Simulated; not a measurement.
Input file:

```
crystal:
  periodic: [false, false, false]
  atoms:
    - {symbol: Au, position_ang: [-0.033339, -0.086117, -0.016568]}
    - {symbol: C, position_ang: [0.042539, 0.031317, 2.016635]}
    - {symbol: O, position_ang: [0.088192, 0.104702, 3.144776]}
    - {symbol: C, position_ang: [-0.075611, -0.117006, -1.989563]}
    - {symbol: N, position_ang: [-0.021781, 0.067094, -3.155279]}
basis:
  gaussian: {orbitals: def2-TZVP, initial_orbitals: start.molden}
total_charge: 1
magnetization: {spin_polarized: true, initial_magnetization: 1}
hamiltonian: {xc: pbe0, dispersion: d4}
scf: {omitted_lower_state_checks: [starts]}
output: {orbitals: {seedname: orbitals}}
```

Command:

```sh
dft run in.yaml --threads 4 --pin off --events-out ev --progress --plain --max-ram 3916MiB
```

Geometry: PBE-D4/def2-SVP; core potentials replace the inner electrons of Au.

Computed with UKS PBE0-D4/def2-TZVP.

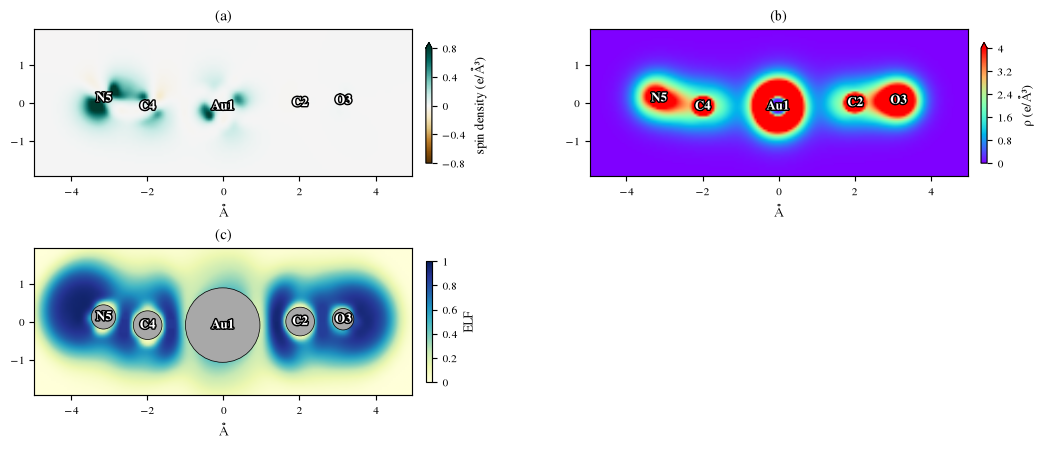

C$_{2}$AuNO (charge +1, doublet). (a) spin density; (b) electron density; (c) ELF on the molecular plane. Grey discs cover the atomic cores in the ELF map.

Describe what can be read from this map.

Atoms in the plane: Au, C, O and N.
C–O (1.13 Å): the density is about 4.2 e/Å³ at the midpoint; the ELF peaks at about 0.85 between the atoms: a short, multiple covalent bond.
C–N (1.18 Å): the density is about 3.4 e/Å³ at the midpoint; the ELF peaks at about 0.90 between the atoms: a multiple bond.
C–Au (1.97 Å): the density is about 1.1 e/Å³ at the midpoint; the ELF peaks at about 0.85 in the valence shell of C, 0.5 Å from its nucleus, and is about 0.30 at the midpoint.
C–Au (2.04 Å): ρ at the midpoint is about 0.9 e/Å³; the ELF peaks at about 0.95 in the valence shell of C, 0.6 Å from its nucleus, and is about 0.25 at the midpoint.
The ELF also peaks beside N5 and O3, away from the bonds: non-bonding electrons, paired or unpaired.
The unpaired spin (1 electron) lies mostly on N5 (about 0.4), Au1 (about 0.4) and C4 (about 0.2), in electrons by Hirshfeld's partition.

Run time: the PBE0-D4/def2-TZVP single point behind this (5 atoms in its input) took 5.5 s (wall time) on 4 threads of AMD EPYC 7B13. The host was shared, so the time is rough. The program was a development build.
